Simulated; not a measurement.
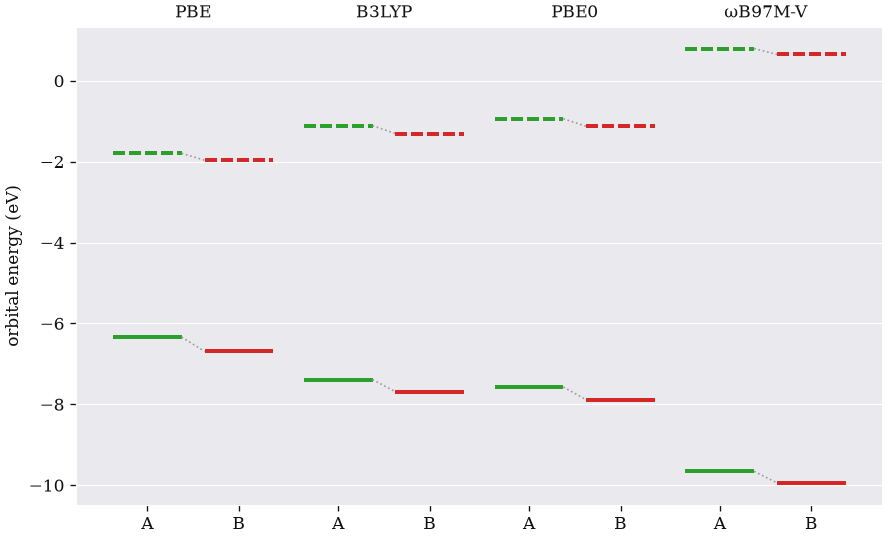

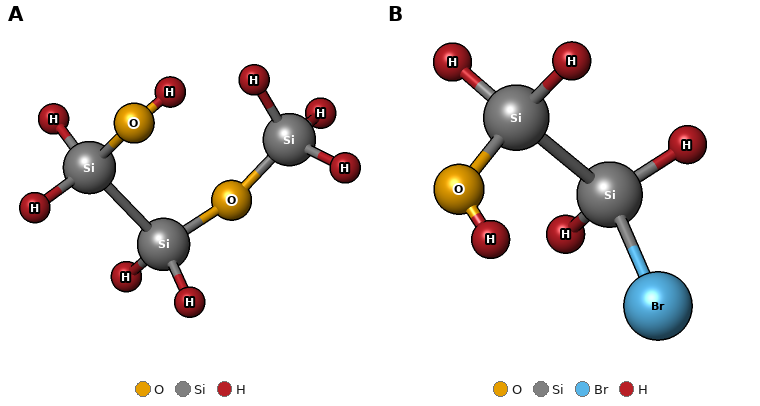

One change: A, Si₃H₈O₂ (SMILES O[SiH2][SiH2]O[SiH3]), becomes B, Si₂H₅OBr (SMILES O[SiH2][SiH2]Br). SiH₃O (bound through O) on Si is replaced by Br. HOMO (solid) and LUMO (dashed) computed in def2-TZVPP at PBE0-D4/def2-TZVP geometries, both minima by their frequencies, gas phase. Empty levels above zero depend strongly on the basis.

Question: What does the change do to HOMO and LUMO?

Answer: PBE: the HOMO falls by 0.35 eV, the LUMO falls by 0.17 eV, and the separation goes from 4.55 to 4.73 eV. B3LYP: the HOMO falls by 0.30 eV, the LUMO falls by 0.19 eV, and the separation goes from 6.28 to 6.38 eV. PBE0: the HOMO falls by 0.32 eV, the LUMO falls by 0.19 eV, and the separation goes from 6.63 to 6.76 eV. ωB97M-V: the HOMO falls by 0.29 eV, the LUMO falls by 0.14 eV, and the separation goes from 10.45 to 10.60 eV.

Question: Do the functionals agree on the effect?

Answer: They agree on the direction for both levels; the HOMO shift lies between −0.35 and −0.29 eV and the LUMO shift between −0.19 and −0.14 eV, while the separations themselves differ by up to 5.9 eV between functionals.

Caveats: one conformer of each flexible molecule.
